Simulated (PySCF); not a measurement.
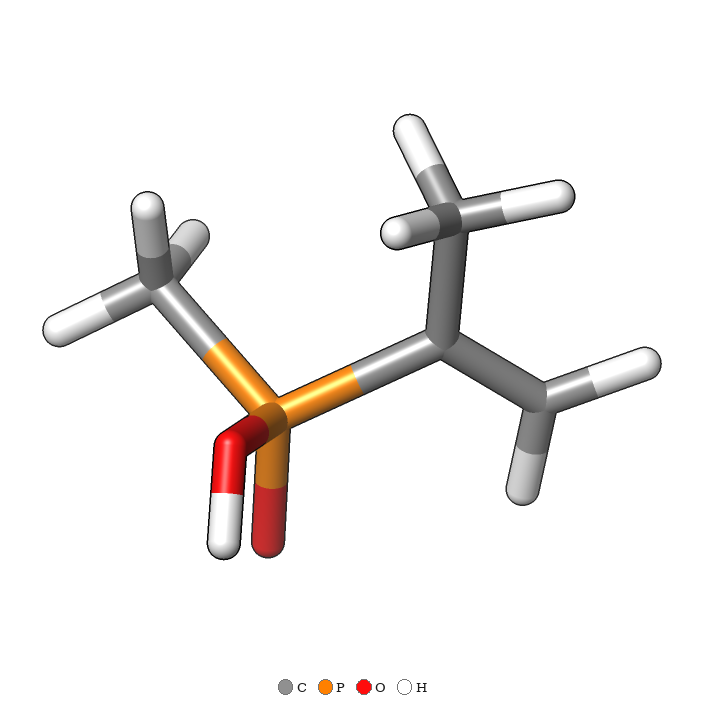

Computed geometry: GFN2-xTB optimisation. No frequency run is at hand to confirm it as a minimum. Properties computed with CAM-B3LYP/def2-SVPD, gas phase (PySCF 2.14.0). Excitations: vertical, linear response.

> What is the brightest of the 8 lowest singlets?

7.11 eV.

> Estimate the LUMO energy (Kohn–Sham orbital).

0.61 eV.

> What is the HOMO energy (Kohn–Sham orbital)?

−9.34 eV.

> Give the mean static polarisability at this level.

77.1 bohr³.

The geometry is semi-empirical. Around P such bond lengths and angles can be off by a tenth of an ångström or more and by several degrees, and values that hang on the shape move with them.

The TDDFT CAM-B3LYP/def2-SVPD run behind this (16 atoms in its input) took 2.2 min of wall time on one thread (processor not recorded).
